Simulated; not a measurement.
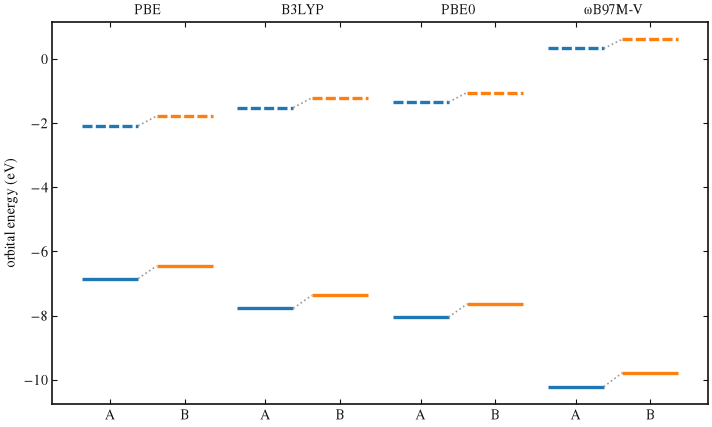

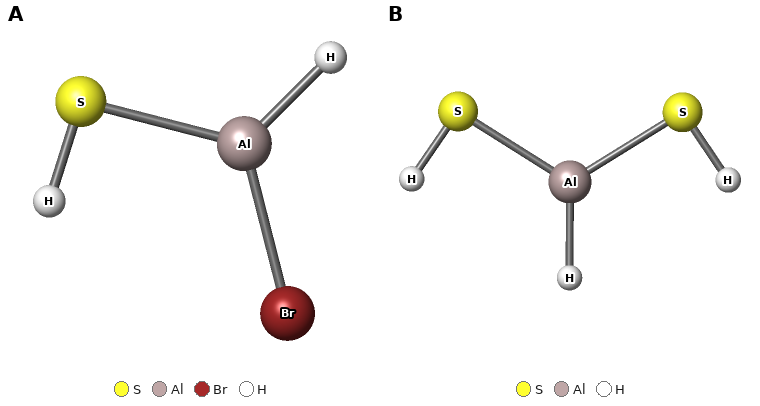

One change: A, AlH₂SBr (SMILES [SH][AlH][Br]), becomes B, AlH₃S₂ (SMILES [SH][AlH][SH]). Br on Al is replaced by SH. HOMO (solid) and LUMO (dashed) computed in def2-TZVPP at PBE0-D4/def2-TZVP geometries, both minima by their frequencies, gas phase. Empty levels above zero depend strongly on the basis.

What does the change do to HOMO and LUMO?

Answer. PBE: the HOMO rises by 0.40 eV, the LUMO rises by 0.31 eV, and the separation goes from 4.76 to 4.67 eV. B3LYP: the HOMO rises by 0.41 eV, the LUMO rises by 0.30 eV, and the separation goes from 6.26 to 6.15 eV. PBE0: the HOMO rises by 0.41 eV, the LUMO rises by 0.30 eV, and the separation goes from 6.70 to 6.59 eV. ωB97M-V: the HOMO rises by 0.44 eV, the LUMO rises by 0.29 eV, and the separation goes from 10.54 to 10.40 eV.

Do the functionals agree on the effect?

Answer. They agree on the direction for both levels; the HOMO shift lies between 0.40 and 0.44 eV and the LUMO shift between 0.29 and 0.31 eV, while the separations themselves differ by up to 5.8 eV between functionals.
